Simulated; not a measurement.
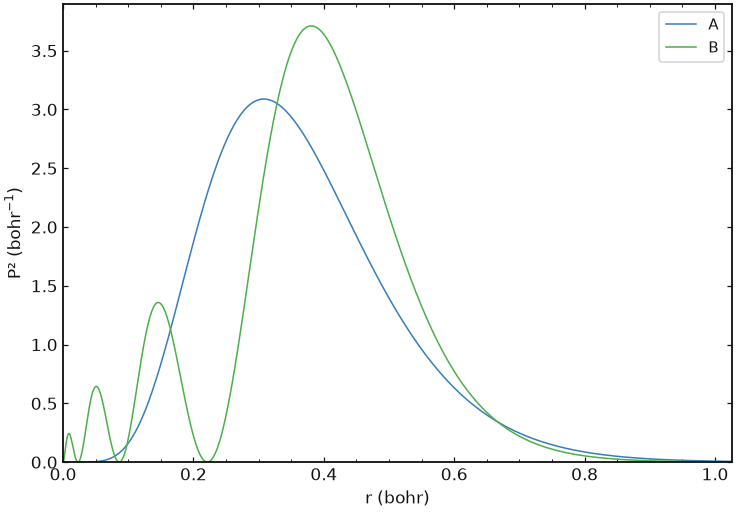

Po³¹⁺ (Z = 84, 53 electrons); electrons: [Kr] 4d10 4f7 (high spin). Method: non-relativistic Kohn-Sham, r2SCAN, spin-polarised, spherical densities, point nucleus; computed with the in-house radial solver.

The plot shows the radial probability densities P² of 4f up and 4s up.

Question: Which curve belongs to which orbital?

Answer: A is 4f up; B is 4s up. 4f up: outer maximum at 0.308 bohr, ⟨r⟩ = 0.366 bohr, 0 nodes, eigenvalue −1168 eV; 4s up: outer maximum at 0.381 bohr, ⟨r⟩ = 0.395 bohr, 3 nodes, eigenvalue −1748 eV.

Timing: the run behind this took 0.14 s (wall time) on one thread (processor not recorded).
